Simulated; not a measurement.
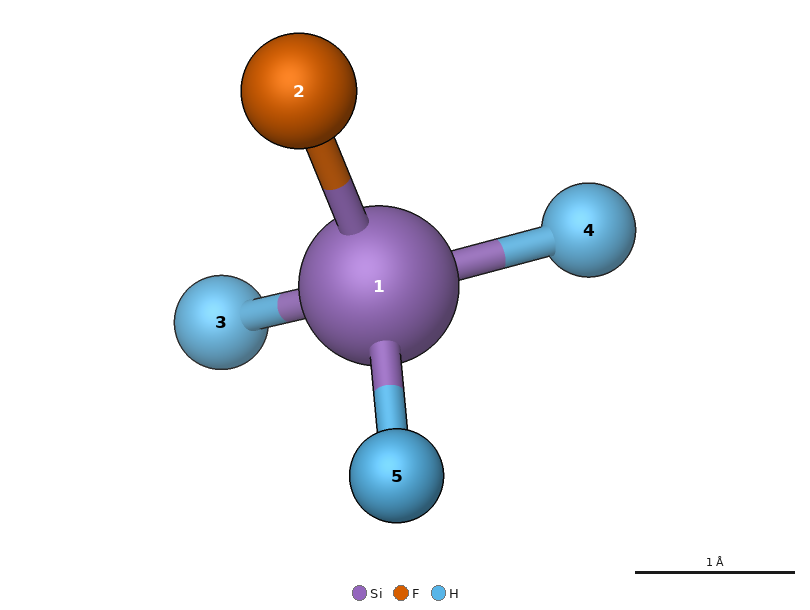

The view is orthographic, and the bar gives the scale. The computed structure is the end point of a PBE0-D4/def2-TZVP optimisation.

Give an XYZ file in the frame of the picture: x to the right, y up, z towards the viewer, origin at the mean of the atomic positions.

```xyz
5
FH3Si
Si   0.01  -0.03  -0.02
F   -0.49   1.20   0.87
H   -0.98  -0.26  -1.10
H    1.33   0.32  -0.60
H    0.12  -1.23   0.85
```

The PBE0-D4/def2-TZVP relaxation behind this (5 atoms in its input) needed 3.3 s of wall time on 4 threads of AMD EPYC 9R14. The host was shared, and the program was a development build.
